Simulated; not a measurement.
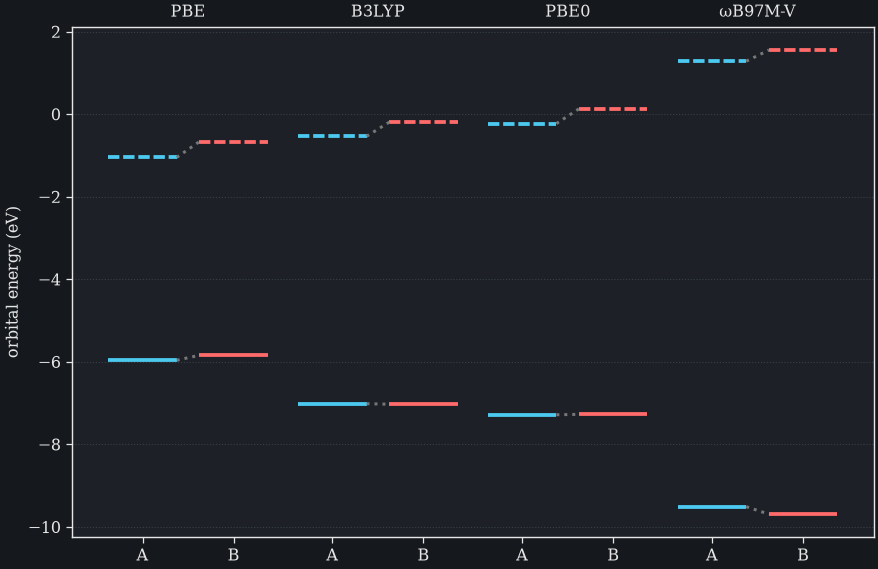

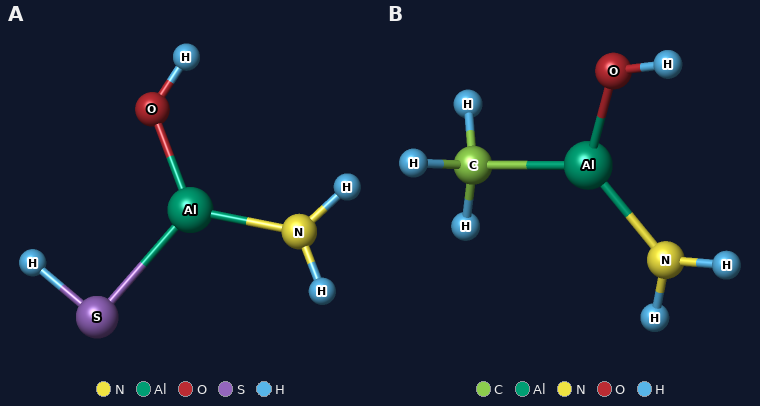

One change: A, AlNH₄SO (SMILES [NH2][Al]([OH])[SH]), becomes B, CH₆AlNO (SMILES [CH3][Al]([NH2])[OH]). SH on Al is replaced by CH₃. HOMO (solid) and LUMO (dashed) computed in def2-TZVPP at PBE0-D4/def2-TZVP geometries, both minima by their frequencies, gas phase. Empty levels above zero depend strongly on the basis.

What does the change do to HOMO and LUMO?

Answer. PBE: the HOMO rises by 0.12 eV, the LUMO rises by 0.38 eV, and the separation goes from 4.91 to 5.18 eV. B3LYP: the HOMO hardly moves, the LUMO rises by 0.34 eV, and the separation goes from 6.48 to 6.83 eV. PBE0: the HOMO hardly moves, the LUMO rises by 0.36 eV, and the separation goes from 7.05 to 7.41 eV. ωB97M-V: the HOMO falls by 0.18 eV, the LUMO rises by 0.27 eV, and the separation goes from 10.79 to 11.25 eV.

Do the functionals agree on the effect?

Answer. Not on every direction; the HOMO shift lies between −0.18 and 0.12 eV and the LUMO shift between 0.27 and 0.38 eV, while the separations themselves differ by up to 6.1 eV between functionals.
